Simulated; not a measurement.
**From contact to tunnelling in a linear Sc chain**

How fast does the current decay across a gap in a linear Sc chain?

Main program and level: unnamed code; DFT revPBE, plane waves, PAW; relaxation of a chain's period, in the first sound run; inputs show where later runs differ.

### 1. Starting point

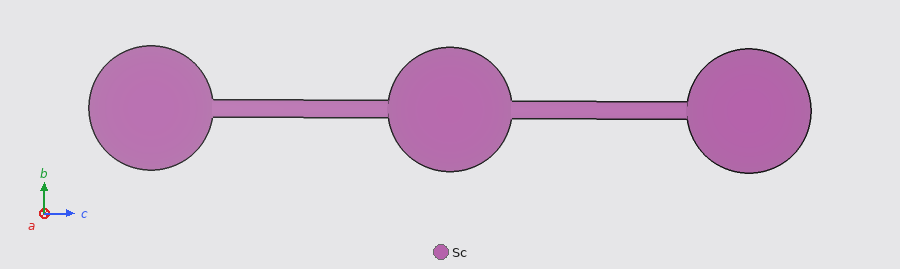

The starting structure, seen from the side, with the c axis across the page (scandium purple). 1×1×2 cells are drawn. Some periodic images of atoms are drawn too.

The cell holds 1 atom: 1 Sc. Its edges and angles: a = 7.500 Å, b = 7.500 Å, c = 3.162 Å, α = 90.0°, β = 90.0°, γ = 90.0°. Vacuum lies along a and b. The structure's axis is c.

### 2. Relaxing the period

Band widths follow the bond lengths, so the chain is relaxed first. The atoms and the third cell vector are free; the box across stays fixed as vacuum. Moments are seeded so that a magnetic state can form if it lies lower. A Fermi-Dirac smearing is set since the result may be a metal. The pressure printed is a third of the stress's trace over the whole box, vacuum included; only the stress along the axis is relaxed.

input.yaml reads:

```yaml
crystal:
  lattice:
    - [7.5, 0.0, 0.0]
    - [0.0, 7.5, 0.0]
    - [0.0, 0.0, 3.162]
  atoms:
    - { symbol: Sc, position: [0.5, 0.5, 0.0], spin: 1.0 }
magnetization:
  spin_polarized: true
kpoints:
  mp_grid: { grid: [1, 1, 26] }
scf:
  occupations: { method: fermi_dirac, width: 0.05 }
hamiltonian:
  xc: revpbe
relax:
  cell: { fix: [a, b, alpha, beta, gamma] }
  max_steps: 60
```

On the command line:

```console
$ dft run input.yaml --threads 4 --pin off --max-ram 8192MiB --backend cpu --events-out ev --progress --plain --runs-dir out
```

Numbers of over 12 decimals in the logs are rounded to 6 here.

Output:

```text
Engine: dft, x86_64-unknown-linux-gnu
Pseudopotentials: kind: paw
Pseudopotential: Sc, paw, valence charge 11, recommended cutoff 420 eV (normal), Sc.paw
Functional definition: revPBE
  parameter kappa = 1.245
  parameter beta = 0.066725
  exchange = pbe_x(kappa = kappa, mu = beta*pi^2/3)
  correlation = pbe_c(beta = beta)
Crystal: 1 atoms, lattice volume = 177.862 Å³
Basis set: ecut = 420 eV, 3507 PW (Γ), exchange–correlation on 108×108×48 points (8 copies of the dense FFT grid, shifted against one another)
Bands: 10, of which v1, the nominal top of the filled ones, is band 6 counted from 1 (5 counted from 0)
Symmetry: 16 space group operations
Space group: P4/mmm (ITA 123), of the structure as read, at distance tolerance 5.6e-5 Å
Magnetic group: BNS 123.339 (UNI 999), of the structure as read, at distance tolerance 5.6e-5 Å
k-points: 14 of 26
Non-local potential: Sc, projectors of the file, l = 0: 3, l = 1: 2, l = 2: 3, l = 3: 1
PAW form: soft (Blöchl's): semilocal exchange-correlation on the pseudo side does not see the compensation charge
PAW frozen core: Sc, regenerated for the run's functional, and the local potential with it (the file was generated under x = pbe(κ = 0.804, μ = 0.219515), c = pbe(β = 0.066725))
PAW one-centre angular grid: Sc, 590 points (default); XC on 64 Gauss nodes
Initial density: superposition of atomic densities (neutral atoms: chi_scale 0, normalization atom)
Starting moments: Σ|m| = 1 μB on 1 of 1 site
Initial wavefunctions: pseudopotential atomic-orbital guess
Functional: x = revpbe(κ = 1.245, μ = 0.219515), c = pbe(β = 0.066725)
SCF iter   1: F=—  HF=-2136.056970 eV  |F-HF|=—  |Δ(HF+E_count)|=         —  Δρ=1.27e-2 (↑1.27e-2 ↓4.96e-3)  dr2=9.18e-1  dr2_m=4.28e-2  M=1.379 μB ∫|m|=1.379 μB  β_m=0.30  ethr=3.10e-3  ⟨swp⟩=4.6  Hψ=3561  notcnv=0
Mixer restart at iter 1: flushing history
automatic band count: the SCF goes on with 14 bands, as 10 were too few: the levels above may hold too much charge
preconditioner: auto → none  [insulator: Δε(μ)=0.123 eV  Ē_g=3.277 eV  σ=0.050 eV  W_gap=0.55  n_scr=12 (ndim 8)  ℏωp=4.8 eV  f_vac=0.509  D(μ)=3.90/eV (n_scr^D=22)  ε∞_Penn≈3.2]
SCF iter   2: F=—  HF=-2136.074042 eV  |F-HF|=—  |Δ(HF+E_count)|=   1.71e-2  Δρ=7.75e-3 (↑7.75e-3 ↓2.66e-3)  dr2=2.17e-1  dr2_m=2.60e-2  M=1.482 μB ∫|m|=1.482 μB  β_m=0.44  ethr=3.10e-3  ⟨swp⟩=2.0  Hψ=802  notcnv=0  defer=1
preconditioner: auto → LDOS  [metal: Δε(μ)=0.097 eV  Ē_g=3.185 eV  σ=0.050 eV  W_gap=0.45  n_scr=12 (ndim 8)  ℏωp=4.8 eV  f_vac=0.525  D(μ)=3.45/eV (n_scr^D=20)]
spin=Collinear: LDOS preconditioning applied to the charge; magnetization (m = ρ↑ − ρ↓) channel mixes plain (no charge-response kernel on spin).
SCF iter   3: F=—  HF=-2136.164368 eV  |F-HF|=—  |Δ(HF+E_count)|=         —  Δρ=2.75e-3 (↑2.75e-3 ↓2.04e-3)  dr2=2.54e-2  dr2_m=5.62e-3  M=1.559 μB ∫|m|=1.559 μB  β_m=0.44  ethr=1.97e-3  ⟨swp⟩=2.4  Hψ=684  notcnv=0  defer=2
Mixer restart at iter 3: flushing history
SCF iter   4: F=—  HF=-2136.175775 eV  |F-HF|=—  |Δ(HF+E_count)|=   1.14e-2  Δρ=1.97e-3 (↑1.97e-3 ↓1.56e-3)  dr2=1.22e-2  dr2_m=3.34e-3  M=1.603 μB ∫|m|=1.603 μB  β_m=0.62  ethr=2.31e-4  ⟨swp⟩=2.0  Hψ=646  notcnv=0  defer=4
SCF iter   5: F=—  HF=-2136.190992 eV  |F-HF|=—  |Δ(HF+E_count)|=   1.52e-2  Δρ=4.75e-4 (↑4.75e-4 ↓3.44e-4)  dr2=7.04e-4  dr2_m=1.54e-4  M=1.680 μB ∫|m|=1.680 μB  β_m=0.79  ethr=1.11e-4  ⟨swp⟩=3.2  Hψ=742  notcnv=0  defer=4
SCF iter   6: F=—  HF=-2136.192426 eV  |F-HF|=—  |Δ(HF+E_count)|=   1.43e-3  Δρ=1.52e-4 (↑1.52e-4 ↓9.40e-5)  dr2=3.24e-5  dr2_m=1.88e-5  M=1.686 μB ∫|m|=1.686 μB  β_m=0.89  ethr=6.40e-6  ⟨swp⟩=2.8  Hψ=765  notcnv=0  defer=4
SCF iter   7: F=—  HF=-2136.192661 eV  |F-HF|=—  |Δ(HF+E_count)|=   2.35e-4  Δρ=5.56e-5 (↑5.56e-5 ↓1.82e-5)  dr2=5.18e-6  dr2_m=1.86e-6  M=1.683 μB ∫|m|=1.683 μB  β_m=0.84  ethr=2.94e-7  ⟨swp⟩=2.6  Hψ=802  notcnv=0  defer=4
SCF iter   8: F=—  HF=-2136.192664 eV  |F-HF|=—  |Δ(HF+E_count)|=   3.17e-6  Δρ=1.29e-5 (↑1.29e-5 ↓7.24e-6)  dr2=4.11e-7  dr2_m=1.27e-7  M=1.683 μB ∫|m|=1.683 μB  β_m=0.92  ethr=4.71e-8  ⟨swp⟩=2.7  Hψ=565  notcnv=0  defer=4
SCF iter   9: F=—  HF=-2136.192665 eV  |F-HF|=—  |Δ(HF+E_count)|=   1.24e-6  Δρ=2.38e-6 (↑2.38e-6 ↓2.27e-6)  dr2=1.96e-8  dr2_m=5.81e-9  M=1.684 μB ∫|m|=1.684 μB  β_m=0.96  ethr=3.73e-9  ⟨swp⟩=2.9  Hψ=577  notcnv=0  defer=4
SCF iter  10: F=-2136.192666 eV  HF=-2136.192666 eV  |F-HF|=9.90e-9  |Δ(HF+E_count)|=   5.95e-8  Δρ=7.45e-7 (↑7.45e-7 ↓6.61e-7)  dr2=2.47e-9  dr2_m=4.66e-10  M=1.684 μB ∫|m|=1.684 μB  ethr=1.78e-10  ⟨swp⟩=1.5  Hψ=1153  notcnv=0
SCF 1 converged in 10 iterations: F = -2136.192666 eV  dr2 = 2.47e-9
  greatest PAW one-centre occupation: 0.998 electrons in one spin orbital (limit 2), on the Sc atom at site 0 (counted from 0), in its partial waves of l = 0
relax step   1: F+E_penalty+E_count = -2136.19266557 eV  Δ(F+E_penalty+E_count) = +0.000e0 eV  max|allowed force component| = 0.000e0 eV/Å  Δτ_max = 0.0000 Å  P = -0.574 GPa  Ω = 177.862 Å³  fix = [a, b, alpha, beta, gamma]  reactions: a -0.334, b -0.334 GPa  (10 SCF iters, dr2 threshold 1.00e-7 eV, accepted)
Crystal: 1 atoms, lattice volume = 174.771 Å³
Basis set: ecut = 420 eV, 3427 PW (Γ), exchange–correlation on 108×108×48 points (8 copies of the dense FFT grid, shifted against one another)
Bands: 14, of which v1, the nominal top of the filled ones, is band 6 counted from 1 (5 counted from 0)
Initial density: handed on by an earlier stage of this run
Starting moments: Σ|m| = 1 μB on 1 of 1 site; this step starts from the density that it was given
Initial wavefunctions: those handed on with the density
iter 1 solved again at ethr=1.23e-5 eV; its pass at ethr=3.10e-3 eV (dr2=1.36e-3 eV) is discarded
SCF iter   1: F=—  HF=-2136.210386 eV  |F-HF|=—  |Δ(HF+E_count)|=         —  Δρ=6.96e-4 (↑6.96e-4 ↓1.71e-4)  dr2=1.40e-3  dr2_m=1.83e-4  M=1.688 μB ∫|m|=1.688 μB  β_m=0.65  ethr=1.23e-5  ⟨swp⟩=1.2  Hψ=2383  notcnv=0
preconditioner: auto → LDOS  [metal: Δε(μ)=0.102 eV  Ē_g=3.276 eV  σ=0.050 eV  W_gap=0.39  n_scr=8 (ndim 8)  ℏωp=4.9 eV  f_vac=0.523  D(μ)=2.49/eV (n_scr^D=8)]
spin=Collinear: LDOS preconditioning applied to the charge; magnetization (m = ρ↑ − ρ↓) channel mixes plain (no charge-response kernel on spin).
SCF iter   2: F=—  HF=-2136.210302 eV  |F-HF|=—  |Δ(HF+E_count)|=   8.44e-5  Δρ=2.73e-4 (↑2.73e-4 ↓8.52e-5)  dr2=1.89e-4  dr2_m=3.15e-5  M=1.691 μB ∫|m|=1.691 μB  β_m=0.62  ethr=1.23e-5  ⟨swp⟩=2.1  Hψ=605  notcnv=0
[...]
preconditioner: auto → LDOS  [metal: Δε(μ)=0.077 eV  Ē_g=3.460 eV  σ=0.050 eV  W_gap=0.37  n_scr=12 (ndim 8)  ℏωp=5.0 eV  f_vac=0.524  D(μ)=2.47/eV (n_scr^D=8)]
spin=Collinear: LDOS preconditioning applied to the charge; magnetization (m = ρ↑ − ρ↓) channel mixes plain (no charge-response kernel on spin).
SCF iter   2: F=—  HF=-2136.225162 eV  |F-HF|=—  |Δ(HF+E_count)|=   6.06e-4  Δρ=1.26e-3 (↑1.26e-3 ↓3.28e-4)  dr2=5.25e-3  dr2_m=5.85e-4  M=1.716 μB ∫|m|=1.716 μB  β_m=0.64  ethr=9.25e-5  ⟨swp⟩=2.0  Hψ=491  notcnv=0
SCF iter   3: F=—  HF=-2136.226336 eV  |F-HF|=—  |Δ(HF+E_count)|=   1.17e-3  Δρ=2.87e-4 (↑2.87e-4 ↓2.10e-4)  dr2=1.14e-4  dr2_m=5.35e-5  M=1.743 μB ∫|m|=1.743 μB  β_m=0.82  ethr=4.78e-5  ⟨swp⟩=2.4  Hψ=617  notcnv=0
SCF iter   4: F=—  HF=-2136.226830 eV  |F-HF|=—  |Δ(HF+E_count)|=   4.93e-4  Δρ=6.30e-5 (↑6.30e-5 ↓2.61e-5)  dr2=6.13e-6  dr2_m=1.96e-6  M=1.752 μB ∫|m|=1.752 μB  β_m=0.77  ethr=1.03e-6  ⟨swp⟩=2.4  Hψ=786  notcnv=0
SCF iter   5: F=—  HF=-2136.226839 eV  |F-HF|=—  |Δ(HF+E_count)|=   9.31e-6  Δρ=1.72e-5 (↑1.72e-5 ↓1.21e-5)  dr2=1.43e-6  dr2_m=1.42e-7  M=1.754 μB ∫|m|=1.754 μB  β_m=0.82  ethr=5.57e-8  ⟨swp⟩=2.0  Hψ=541  notcnv=0
SCF iter   6: F=—  HF=-2136.226842 eV  |F-HF|=—  |Δ(HF+E_count)|=   2.88e-6  Δρ=9.59e-6 (↑9.59e-6 ↓5.83e-6)  dr2=4.19e-7  dr2_m=3.77e-8  M=1.755 μB ∫|m|=1.755 μB  β_m=0.91  ethr=1.30e-8  ⟨swp⟩=1.9  Hψ=439  notcnv=0
SCF iter   7: F=—  HF=-2136.226843 eV  |F-HF|=—  |Δ(HF+E_count)|=   8.12e-7  Δρ=1.66e-6 (↑1.66e-6 ↓1.11e-6)  dr2=9.57e-9  dr2_m=1.06e-9  M=1.755 μB ∫|m|=1.755 μB  β_m=0.95  ethr=3.81e-9  ⟨swp⟩=3.0  Hψ=582  notcnv=0
SCF iter   8: F=-2136.226843 eV  HF=-2136.226843 eV  |F-HF|=1.72e-9  |Δ(HF+E_count)|=   2.58e-8  Δρ=7.57e-7 (↑7.57e-7 ↓2.97e-7)  dr2=1.24e-9  dr2_m=2.86e-10  M=1.755 μB ∫|m|=1.755 μB  ethr=8.70e-11  ⟨swp⟩=1.8  Hψ=1086  notcnv=0
SCF 3 converged in 8 iterations: F = -2136.226843 eV  dr2 = 1.24e-9
relax step   3: F+E_penalty+E_count = -2136.22684260 eV  Δ(F+E_penalty+E_count) = -1.629e-2 eV  max|allowed force component| = 0.000e0 eV/Å  Δτ_max = 0.0000 Å  P = -0.169 GPa  Ω = 166.074 Å³  energy of the carried Pulay correction = +3.713e-4 eV  fix = [a, b, alpha, beta, gamma]  reactions: a -0.347, b -0.347 GPa  (8 SCF iters, dr2 threshold 1.00e-7 eV, accepted)
[...]
relax step   4: F+E_penalty+E_count = -2136.22782267 eV  Δ(F+E_penalty+E_count) = -9.801e-4 eV  max|allowed force component| = 0.000e0 eV/Å  Δτ_max = 0.0000 Å  P = -0.229 GPa  Ω = 167.760 Å³  energy of the carried Pulay correction = +3.148e-4 eV  fix = [a, b, alpha, beta, gamma]  reactions: a -0.348, b -0.348 GPa  (7 SCF iters, dr2 threshold 8.75e-8 eV, accepted)
Basis set: ecut = 420 eV, 3289 PW (Γ), exchange–correlation on 108×108×40 points (8 copies of the dense FFT grid, shifted against one another)
Initial wavefunctions: pseudopotential atomic-orbital guess (no wavefunctions were taken with the density)
iter 1 solved again at ethr=3.53e-8 eV; its pass at ethr=3.10e-3 eV (dr2=3.88e-6 eV) is discarded
SCF iter   1: F=—  HF=-2136.227532 eV  |F-HF|=—  |Δ(HF+E_count)|=         —  Δρ=2.04e-5 (↑1.96e-5 ↓2.04e-5)  dr2=3.66e-7  dr2_m=5.00e-8  M=1.731 μB ∫|m|=1.731 μB  β_m=0.65  ethr=3.53e-8  ⟨swp⟩=3.4  Hψ=3021  notcnv=0
preconditioner: auto → LDOS  [metal: Δε(μ)=0.086 eV  Ē_g=3.399 eV  σ=0.050 eV  W_gap=0.40  n_scr=8 (ndim 8)  ℏωp=5.0 eV  f_vac=0.527  D(μ)=2.56/eV (n_scr^D=8)]
spin=Collinear: LDOS preconditioning applied to the charge; magnetization (m = ρ↑ − ρ↓) channel mixes plain (no charge-response kernel on spin).
SCF iter   2: F=—  HF=-2136.227533 eV  |F-HF|=—  |Δ(HF+E_count)|=   8.47e-7  Δρ=7.17e-6 (↑7.06e-6 ↓7.17e-6)  dr2=7.88e-8  dr2_m=5.38e-9  M=1.731 μB ∫|m|=1.731 μB  β_m=0.60  ethr=3.33e-9  ⟨swp⟩=2.6  Hψ=541  notcnv=0
SCF iter   3: F=—  HF=-2136.227533 eV  |F-HF|=—  |Δ(HF+E_count)|=   1.04e-7  Δρ=1.78e-6 (↑1.25e-6 ↓1.78e-6)  dr2=6.06e-9  dr2_m=1.72e-9  M=1.731 μB ∫|m|=1.731 μB  β_m=0.71  ethr=7.16e-10  ⟨swp⟩=2.0  Hψ=449  notcnv=0
SCF iter   4: F=—  HF=-2136.227533 eV  |F-HF|=—  |Δ(HF+E_count)|=   7.12e-9  Δρ=4.38e-7 (↑3.82e-7 ↓4.38e-7)  dr2=6.37e-10  dr2_m=1.90e-10  M=1.731 μB ∫|m|=1.731 μB  β_m=0.86  ethr=5.51e-11  ⟨swp⟩=1.9  Hψ=452  notcnv=0
SCF iter   5: F=—  HF=-2136.227533 eV  |F-HF|=—  |Δ(HF+E_count)|=  5.91e-11  Δρ=9.53e-8 (↑9.53e-8 ↓6.11e-8)  dr2=3.52e-11  dr2_m=4.89e-12  M=1.731 μB ∫|m|=1.731 μB  β_m=0.93  ethr=5.79e-12  ⟨swp⟩=2.3  Hψ=494  notcnv=0
SCF iter   6: F=—  HF=-2136.227533 eV  |F-HF|=—  |Δ(HF+E_count)|=  1.06e-10  Δρ=1.67e-8 (↑1.67e-8 ↓1.35e-8)  dr2=4.69e-13  dr2_m=1.52e-13  M=1.731 μB ∫|m|=1.731 μB  β_m=0.91  ethr=1.00e-12  ⟨swp⟩=1.9  Hψ=444  notcnv=0
SCF iter   7: F=-2136.227533 eV  HF=-2136.227533 eV  |F-HF|=1.82e-12  |Δ(HF+E_count)|=  5.00e-12  Δρ=9.31e-9 (↑9.31e-9 ↓7.10e-9)  dr2=1.11e-13  dr2_m=7.45e-14  M=1.731 μB ∫|m|=1.731 μB  ethr=1.00e-12  ⟨swp⟩=3.6  Hψ=1198  notcnv=0
SCF 5 converged in 7 iterations: F = -2136.227533 eV  dr2 = 1.11e-13
relax step   5: F+E_penalty+E_count = -2136.22753279 eV  Δ(F+E_penalty+E_count) = +2.899e-4 eV  max|allowed force component| = 0.000e0 eV/Å  Δτ_max = 0.0000 Å  P = -0.230 GPa  Ω = 167.760 Å³  fix = [a, b, alpha, beta, gamma]  reactions: a -0.348, b -0.348 GPa  stress off target by 6.60e-3 GPa on what of the cell is left free  SCF on the basis re-selected at this cell (its energy is not comparable with the rows above)  (7 SCF iters)
basis re-selected at this cell: Δ(F+E_penalty+E_count) = +2.899e-4 eV, ΔP = -0.001 GPa vs the last step (what re-selecting the basis moved, of the pressure what is left beyond the Pulay correction that the steps carried, after the strain that the cell walked since its last selection, with what the two solves' SCF thresholds leave and, on support functions, any second-order correction that the steps lacked; it is no measure of the basis error at this ecutwfc). The dense FFT grid was sized anew with the basis: this SCF ran on 54×54×20 points, the steps before it on 54×54×24, so part of this shift can come from that change (see relax.cell in the input reference). [rest of the remark cut]
SCF converged after 7 iterations
Magnetization: 1.7309 μB (6.3655 up, 4.6345 down)
Absolute magnetization: 1.7309 μB (∫|ρ↑−ρ↓|, with the PAW one-centre terms)
Spin contamination: 0.0103 ħ² per cell (⟨S²⟩ above its minimum at these occupations)
Per-site moments (μB) at R_I (Å): [(1.061956, 1.230243)]
Free energy (F): -2136.227533 eV
Harris-Foulkes:  -2136.227533 eV  (|F-HF|=1.82e-12)
Internal energy: -2136.206013 eV  (E = F + TS)
E sigma→0 (E₀):  -2136.216773 eV
Entropy (-TS):   -0.021519 eV (-21.519 meV/atom)
Fermi energy:    -0.890376 eV
--- Per-component energies (eV) ---
  E_band       = -288.844903
  E_kinetic    = 258.283167
  E_local      = -1858.945036  (includes V_loc(G=0)·N_el)
  E_nonlocal   = 86.236751
  E_hartree    = 734.194749
  E_xc         = -101.736657
  E_vxc        = -125.205271  (∫ρ·V_xc dr)
  E_paw        = -959.587919  (= ΣΔE_a)
  E_vpaw       = -117.604025  (= ΣTr[D̂ρ^β])
  E_aug_tail   = 0.000011  (compensation charges beyond the density's cutoff)
  E_ewald      = -294.613228
  E_core_change = -0.037851  (= ΣΔE_core)
  E_smearing   = -0.021519  (= −TS)
  E_closure    = 0.000000  (closes the sum)
  Σ components = -2136.227533   (vs F -2136.227533, Δ=0.00e0)
--- Forces (eV/Å), atoms counted from 1 ---
  atom   1  Sc     0.00000000     0.00000000     0.00000000
  max |Σ_I F_I| component: 0.00e0 eV/Å
--- Stress (GPa, compression-positive) ---
       -0.347916       0.000000       0.000000
        0.000000      -0.347916       0.000000
        0.000000       0.000000       0.006604
  P = ⅓ Tr σ = -0.2297 GPa (-2.297 kbar)
--- Relaxed structure (4 steps of the walk, 4 accepted, 1 SCFs on fresh bases) ---
  F+E_penalty+E_count = -2136.22753279 eV   max|allowed force component| = 0.000e0 eV/Å   (the final SCF, on the basis selected at the relaxed cell)
  cell:  # Å, volume = 167.7604 Å³
    - [7.5, 0.0, 0.0]
    - [0.0, 7.5, 0.0]
    - [0.0, 0.0, 2.982408]
  atoms:
    - { symbol: Sc, position: [0.5, 0.5, 0.0] }
```

Wall time 2.5 s (4 threads of AMD EPYC 9R45, shared host); peak memory 0.52 GiB.

The steps of the relaxation:

```
step  energy less that of the first step (eV)  largest force component (eV/Å)  pressure (GPa)  volume (Å³)
   1                                   0.0000                          0.0000           -0.57       177.86
   2                                  -0.0179                          0.0000           -0.48       174.77
   3                                  -0.0342                          0.0000           -0.17       166.07
   4                                  -0.0352                          0.0000           -0.23       167.76
  5*                                  -0.0349                          0.0000           -0.23       167.76
```

Relaxation steps marked * repeat the geometry before them on a plane-wave basis chosen anew for their cell, so energy and pressure can jump there.

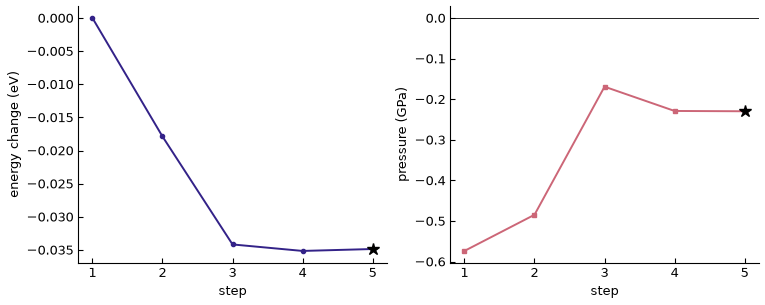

Energy and pressure along the relaxation. Stars mark steps on a basis chosen anew.

```
cell as run  before  after  change
      c (Å)   3.162  2.982  -5.7 %
```

Final coordinates:

```cif
data_structure
_symmetry_space_group_name_H-M 'P 1'
_symmetry_Int_Tables_number 1
_cell_length_a 7.5000
_cell_length_b 7.5000
_cell_length_c 2.9824
_cell_angle_alpha 90.000
_cell_angle_beta 90.000
_cell_angle_gamma 90.000
_cell_volume 167.76
loop_
_atom_site_label
_atom_site_type_symbol
_atom_site_fract_x
_atom_site_fract_y
_atom_site_fract_z
_atom_site_occupancy
Sc1 Sc 0.50000 0.50000 0.00000 1
```

This step gave:

```
energy at zero smearing    : -2136.2168 eV
total moment               : 1.731 μB
absolute moment            : 1.731 μB
cell length along the wire : 2.982 Å
```

Site moment by atom:

```
atom  site moment (μB)
 Sc1              1.06
```

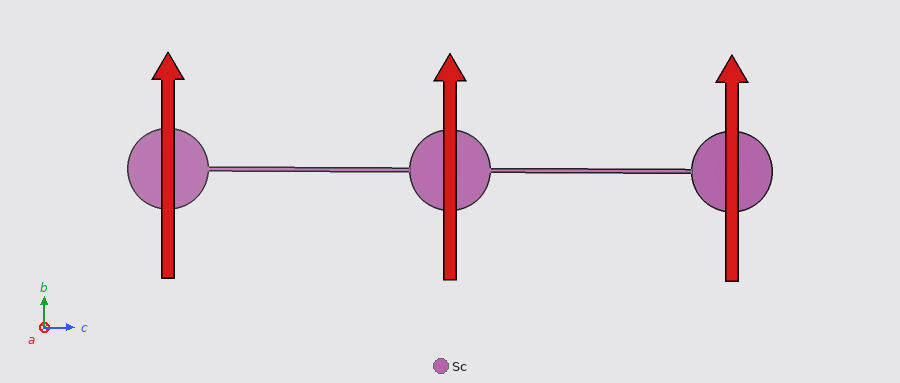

Site moment as arrows, the longest 1.06 μB. Up and down stand for the sign. Arrows give size and sign along the axis of quantisation, drawn up and down the page. 1×1×2 cells are drawn. Some periodic images of atoms are drawn too.

The cell's length comes to 2.982 Å with an absolute moment of 1.73 μB a cell.

(Part 1 of 5 ends here.)

[Logs are printed without paths, hosts, clocks, repeated set-up lines and the standing remarks that a program may print on its own settings, such as how far it seeks lower states.]

[Hosts, paths, dates, database ids (printed as entryN), source tags and the programs' standing remarks are cut or masked in the printed files.]
